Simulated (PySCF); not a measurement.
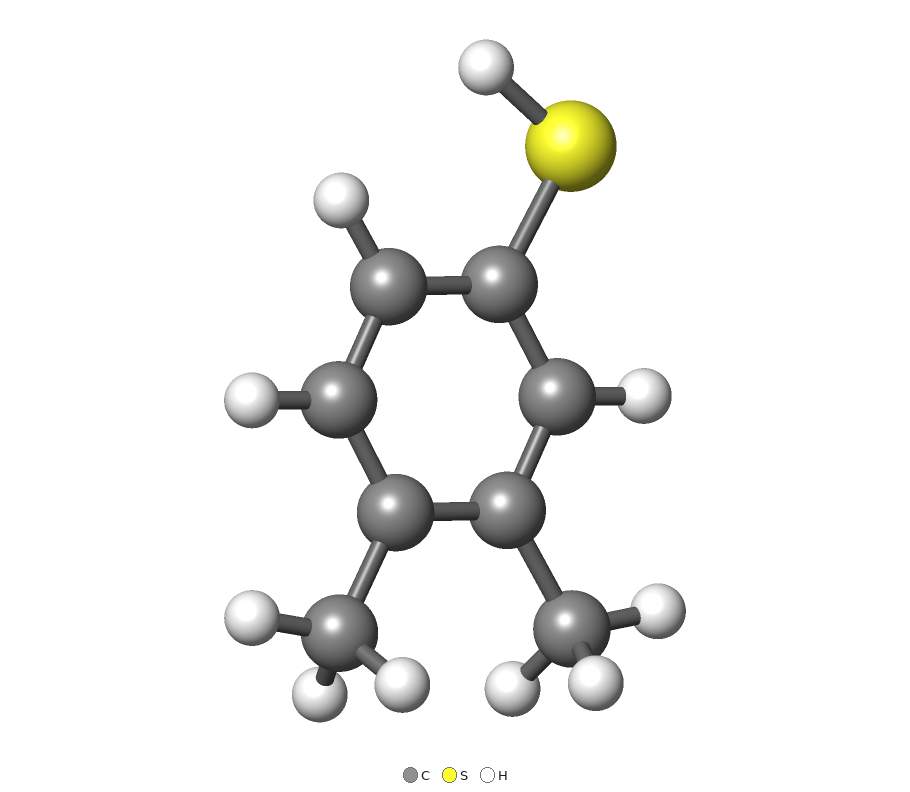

Source: calculation with PySCF.

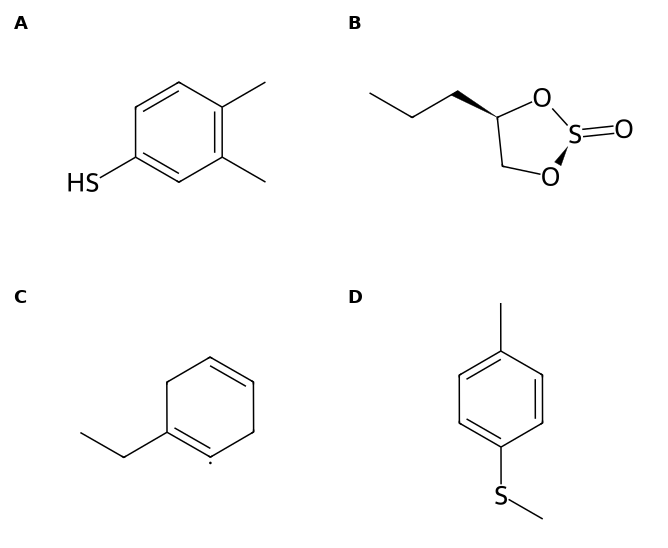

**The first picture shows one of the molecules drawn in the second. Which?**

A, `Cc1ccc(S)cc1C`.

Time and hardware: 4 timed runs behind this (inputs of 19 atoms) took 1.8 to 8.5 min of wall time each, on one thread (processor not recorded).
